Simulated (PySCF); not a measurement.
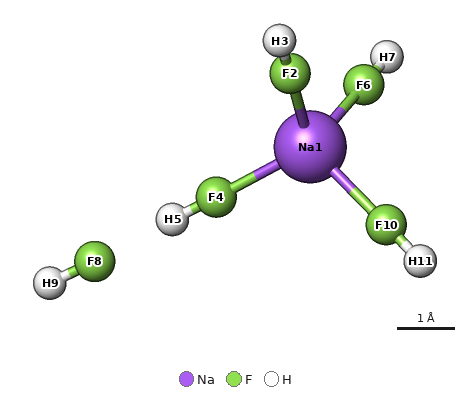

*The structure as given in the input (ball-and-stick view, seen at a tilt; atoms are numbered from 1 in the order of the input). Sticks mark near contacts.*

Bond lengths as drawn: F–H 0.92 to 0.95 Å and F–Na 2.00 to 2.10 Å.

Geometry relaxation of NaH$_{5}$F$_{5}$ (charge +1)

The run: geometry relaxation of NaH$_{5}$F$_{5}$, charge +1. Method and program: PBE0-D3(BJ)/def2-SVPD geometry optimisation, gas phase (PySCF 2.14.0).

Input file:
```
{"job": {"xc": "PBE0", "basis": "def2-SVPD", "d3": "d3bj", "grid": 2, "kind": "geom", "shake": 0.01}, "charge": 1, "multiplicity": 1, "parts": [{"atoms": "0-0", "charge": 1, "multiplicity": 1}, {"atoms": "1-2", "charge": 0, "multiplicity": 1}, {"atoms": "3-4", "charge": 0, "multiplicity": 1}, {"atoms": "5-6", "charge": 0, "multiplicity": 1}, {"atoms": "7-8", "charge": 0, "multiplicity": 1}, {"atoms": "9-10", "charge": 0, "multiplicity": 1}]}
Na    -0.515553     1.820862     1.322619
F     -2.485122     2.455529     1.659064
H     -3.368721     2.762633     1.829728
F      0.798348     2.859140     2.409097
H      1.388933     3.343027     2.923265
F     -0.509710    -0.187882     1.666705
H     -0.467866    -1.114229     1.853946
F      2.477161     4.207516     3.814419
H      3.078388     4.680296     4.358646
F     -0.188425     2.106200    -0.697941
H     -0.012906     2.237902    -1.609874
```

The first line tells a small driver script what to run in PySCF; the rest is the geometry in Å.

Launch command:
```bash
OMP_NUM_THREADS=1 python <driver script> task.json out
```

Output:
```
step   0  E = -663.42142434  max force = 0.035920
step   1  E = -663.42942504  max force = 0.008061
step   2  E = -663.43008759  max force = 0.003628
step   3  E = -663.43071273  max force = 0.006730
step   4  E = -663.43094205  max force = 0.001721
step   5  E = -663.43112926  max force = 0.003403
step   6  E = -663.43131765  max force = 0.005089
step   7  E = -663.43160065  max force = 0.004448
step   8  E = -663.43185337  max force = 0.003171
step   9  E = -663.43192854  max force = 0.001309
step  10  E = -663.43198092  max force = 0.000843
step  11  E = -663.43199238  max force = 0.000389
optimisation converged
```

Trajectory as extended XYZ (Å, eV, eV/Å), 10 of the 12 frames kept, from step=0 to step=11:
```
11
Properties=species:S:1:pos:R:3:forces:R:3 step=0 energy=-18052.61647
Na   -0.5155    1.8209    1.3226   -0.2463   0.0675  -0.0953
F    -2.4851    2.4555    1.6591   -1.7117   0.5786   0.3113
H    -3.3687    2.7626    1.8297    1.2776  -0.4383  -0.2426
F     0.7984    2.8591    2.4091   -0.0124  -0.0282  -0.0224
H     1.3889    3.3430    2.9233    0.5723   0.4599   0.4908
F    -0.5097   -0.1879    1.6667    0.0505  -1.8471   0.3455
H    -0.4679   -1.1142    1.8539   -0.0486   1.1015  -0.2182
F     2.4772    4.2075    3.8144    0.5539   0.4409   0.4891
H     3.0784    4.6803    4.3586   -0.5291  -0.4127  -0.4659
F    -0.1884    2.1062   -0.6979    0.2258   0.1729  -1.2915
H    -0.0129    2.2379   -1.6099   -0.1320  -0.0949   0.6992
11
Properties=species:S:1:pos:R:3:forces:R:3 step=1 energy=-18052.83418
Na   -0.5346    1.8666    1.3417   -0.0996  -0.1796  -0.1339
F    -2.5830    2.5038    1.6690    0.2491  -0.0815  -0.0713
H    -3.4426    2.7706    1.8483   -0.4145   0.1305   0.0881
F     0.8578    2.9127    2.4675    0.0346   0.0128   0.0334
H     1.4707    3.3946    2.9807    0.0973   0.0848   0.0985
F    -0.5530   -0.3215    1.6821   -0.0624   0.3393  -0.0800
H    -0.4184   -1.2076    1.8800    0.0613  -0.4052   0.0927
F     2.5158    4.2342    3.8315    0.0235   0.0178  -0.0253
H     3.0901    4.6956    4.3855    0.0897   0.0719   0.1066
F    -0.1779    2.1231   -0.8099   -0.0392  -0.0335   0.1711
H     0.0102    2.2490   -1.7018    0.0602   0.0428  -0.2799
11
Properties=species:S:1:pos:R:3:forces:R:3 step=2 energy=-18052.85221
Na   -0.5109    1.8140    1.3246   -0.1866   0.0089  -0.0892
F    -2.6153    2.5120    1.6676    0.0363  -0.0180  -0.0164
H    -3.4784    2.7826    1.8566   -0.0418   0.0159   0.0112
F     0.8621    2.9061    2.4729    0.1080   0.0797   0.0994
H     1.4626    3.4031    2.9912    0.0157   0.0040   0.0187
F    -0.5559   -0.3323    1.6828   -0.0023  -0.1339   0.0189
H    -0.4159   -1.2239    1.8845   -0.0005  -0.0201   0.0073
F     2.5445    4.2568    3.8385    0.0266   0.0209  -0.0271
H     3.1081    4.7100    4.4120    0.0307   0.0314   0.0649
F    -0.1748    2.1221   -0.8310    0.0036  -0.0011  -0.0385
H     0.0157    2.2538   -1.7255    0.0103   0.0124  -0.0494
11
Properties=species:S:1:pos:R:3:forces:R:3 step=4 energy=-18052.87546
Na   -0.5622    1.8202    1.3088   -0.0234  -0.0162  -0.0436
F    -2.6658    2.5195    1.6587   -0.0802   0.0203   0.0136
H    -3.5234    2.8002    1.8693    0.0885  -0.0271  -0.0211
F     0.8716    2.9118    2.5055    0.0591   0.0408   0.0812
H     1.4792    3.4010    3.0259   -0.0250  -0.0179  -0.0277
F    -0.5651   -0.3952    1.6862    0.0155  -0.0718   0.0162
H    -0.4095   -1.2828    1.9017   -0.0171   0.0878  -0.0206
F     2.6208    4.3168    3.8267    0.0270   0.0220  -0.0356
H     3.1252    4.7286    4.4833   -0.0409  -0.0313   0.0089
F    -0.1665    2.1181   -0.8912    0.0079  -0.0005  -0.0298
H     0.0292    2.2693   -1.7835   -0.0114  -0.0061   0.0584
11
Properties=species:S:1:pos:R:3:forces:R:3 step=5 energy=-18052.88056
Na   -0.5627    1.8166    1.2919   -0.0003   0.0152   0.0194
F    -2.6829    2.5179    1.6513    0.1750  -0.0631  -0.0480
H    -3.5311    2.8052    1.8724   -0.1368   0.0477   0.0359
F     0.8784    2.9130    2.5301   -0.0598  -0.0516  -0.0016
H     1.4831    3.4031    3.0506    0.0681   0.0551   0.0221
F    -0.5655   -0.4056    1.6845   -0.0192   0.1431  -0.0369
H    -0.4110   -1.2886    1.9047    0.0171  -0.1094   0.0275
F     2.6615    4.3494    3.7882   -0.0114  -0.0086  -0.0692
H     3.1001    4.7110    4.5175   -0.0309  -0.0231   0.0307
F    -0.1647    2.1106   -0.9006   -0.0141  -0.0178   0.0675
H     0.0317    2.2751   -1.7885    0.0122   0.0125  -0.0475
11
Properties=species:S:1:pos:R:3:forces:R:3 step=6 energy=-18052.88568
Na   -0.5699    1.8123    1.3046    0.0565   0.0628   0.0162
F    -2.6879    2.5110    1.6405    0.2617  -0.0957  -0.0729
H    -3.5282    2.8070    1.8728   -0.2317   0.0826   0.0627
F     0.8878    2.9160    2.5650   -0.1574  -0.1259  -0.0614
H     1.4989    3.4133    3.0703    0.1519   0.1215   0.0456
F    -0.5639   -0.4023    1.6793   -0.0353   0.2207  -0.0541
H    -0.4153   -1.2832    1.9049    0.0327  -0.2032   0.0505
F     2.7041    4.3838    3.7351   -0.0549  -0.0427  -0.0706
H     3.0469    4.6713    4.5447   -0.0160  -0.0120   0.0330
F    -0.1635    2.1000   -0.9048   -0.0358  -0.0355   0.1677
H     0.0338    2.2815   -1.7878    0.0284   0.0273  -0.1168
11
Properties=species:S:1:pos:R:3:forces:R:3 step=7 energy=-18052.89338
Na   -0.5563    1.8260    1.3196    0.0786   0.0775   0.0322
F    -2.6757    2.5006    1.6316    0.2287  -0.0842  -0.0659
H    -3.5124    2.8037    1.8688   -0.2146   0.0779   0.0584
F     0.9013    2.9245    2.5908   -0.2171  -0.1715  -0.0976
H     1.5243    3.4318    3.0734    0.1688   0.1354   0.0421
F    -0.5608   -0.3828    1.6745   -0.0319   0.1978  -0.0463
H    -0.4210   -1.2651    1.9006    0.0297  -0.1987   0.0483
F     2.7083    4.3883    3.6909   -0.0348  -0.0259  -0.0325
H     2.9867    4.6243    4.5415   -0.0045  -0.0034   0.0276
F    -0.1657    2.0898   -0.8860   -0.0321  -0.0338   0.1550
H     0.0317    2.2829   -1.7665    0.0291   0.0289  -0.1213
11
Properties=species:S:1:pos:R:3:forces:R:3 step=9 energy=-18052.90231
Na   -0.5198    1.8658    1.3440    0.0411   0.0226   0.0402
F    -2.6471    2.4832    1.6175   -0.0620   0.0254   0.0174
H    -3.4843    2.7965    1.8588    0.0477  -0.0200  -0.0169
F     0.9050    2.9265    2.6181   -0.0107  -0.0040   0.0305
H     1.5623    3.4594    3.0386   -0.0152  -0.0103  -0.0673
F    -0.5554   -0.3452    1.6733    0.0083  -0.0496   0.0202
H    -0.4315   -1.2365    1.8901   -0.0079   0.0405  -0.0127
F     2.7118    4.3957    3.6357   -0.0351  -0.0258   0.0135
H     2.8871    4.5455    4.5331    0.0247   0.0195   0.0061
F    -0.1686    2.0731   -0.8423    0.0145   0.0083  -0.0560
H     0.0270    2.2832   -1.7221   -0.0053  -0.0066   0.0250
11
Properties=species:S:1:pos:R:3:forces:R:3 step=10 energy=-18052.90373
Na   -0.5199    1.8628    1.3468    0.0089   0.0036   0.0007
F    -2.6497    2.4877    1.6218   -0.0434   0.0181   0.0121
H    -3.4894    2.7967    1.8588    0.0379  -0.0156  -0.0133
F     0.8964    2.9219    2.6066    0.0288   0.0255   0.0423
H     1.5537    3.4553    3.0250   -0.0278  -0.0217  -0.0269
F    -0.5555   -0.3503    1.6788    0.0073  -0.0373   0.0164
H    -0.4303   -1.2426    1.8900   -0.0070   0.0334  -0.0101
F     2.7003    4.3872    3.6521   -0.0078  -0.0031  -0.0064
H     2.9138    4.5659    4.5359   -0.0031  -0.0028  -0.0034
F    -0.1666    2.0762   -0.8488    0.0099   0.0042  -0.0289
H     0.0278    2.2826   -1.7295   -0.0038  -0.0042   0.0176
11
Properties=species:S:1:pos:R:3:forces:R:3 step=11 energy=-18052.90404
Na   -0.5137    1.8661    1.3511   -0.0019  -0.0006  -0.0079
F    -2.6497    2.4879    1.6210   -0.0024   0.0038   0.0023
H    -3.4892    2.7961    1.8574    0.0047  -0.0035  -0.0039
F     0.8973    2.9231    2.6143   -0.0005   0.0022   0.0200
H     1.5568    3.4591    3.0248   -0.0048  -0.0038  -0.0079
F    -0.5541   -0.3490    1.6825    0.0034  -0.0034   0.0085
H    -0.4319   -1.2424    1.8886   -0.0028   0.0034  -0.0029
F     2.6994    4.3881    3.6469   -0.0003   0.0033   0.0018
H     2.9055    4.5594    4.5340   -0.0005  -0.0006  -0.0058
F    -0.1645    2.0742   -0.8495    0.0048  -0.0009  -0.0028
H     0.0282    2.2834   -1.7296    0.0002   0.0000  -0.0015
```

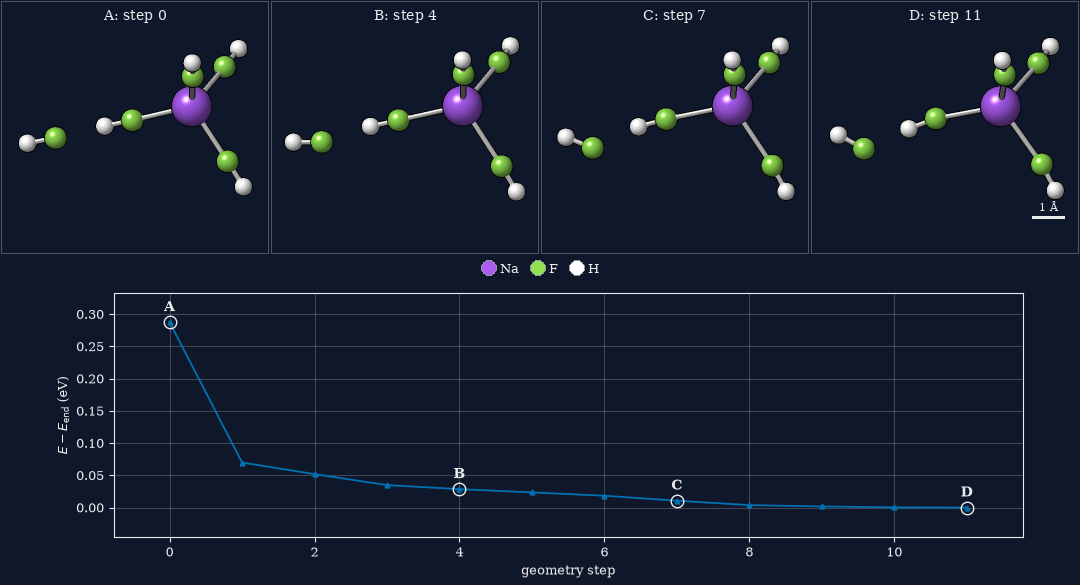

*Frames of the relaxation (ball-and-stick view, seen at a tilt) above the curves, on which the letters mark them (steps are counted from 0).*

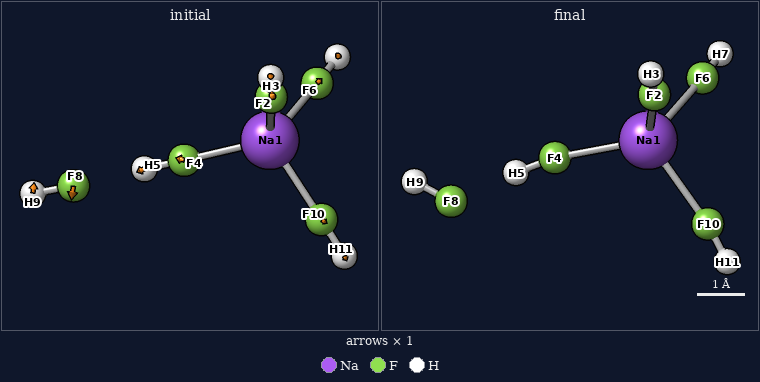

*Before (left) and after (right) the relaxation, at one scale (ball-and-stick view, seen at a tilt). The orange arrows give the displacements, at true length.*

The largest move after the best rigid fit is that of F8, 0.34 Å. Largest moves by element: F 0.34 Å, H 0.26 Å, Na 0.04 Å. Among the contacts that change: Na1–F6 2.038 → 2.240 Å, Na1–F4 1.996 → 2.169 Å, Na1–F10 2.067 → 2.238 Å, Na1–F2 2.096 → 2.241 Å. Among the angles that change: Na1–F4–H5 178.7° → 170.0°, Na1–F2–H3 178.3° → 171.2°, Na1–F6–H7 177.1° → 170.3°. Over 11 geometry steps the energy falls by 0.288 eV. Largest force component: 1.8 eV/Å at the start, 0.02 eV/Å at the end. (Atoms are counted from 1 in the order of the input.)

Key numbers:

```json
{"quantity": "outcome", "value": "converged"}
{"quantity": "total energy", "value": "−663.431992 hartree"}
{"quantity": "point group", "value": "C1"}
{"quantity": "hardware", "value": "1 CPU thread, shared host"}
{"quantity": "wall time", "value": "2.1 min"}
{"quantity": "peak memory", "value": "0.83 GiB"}
```

Hardware used: one thread of Arm Neoverse V1. The machine was shared with other jobs.
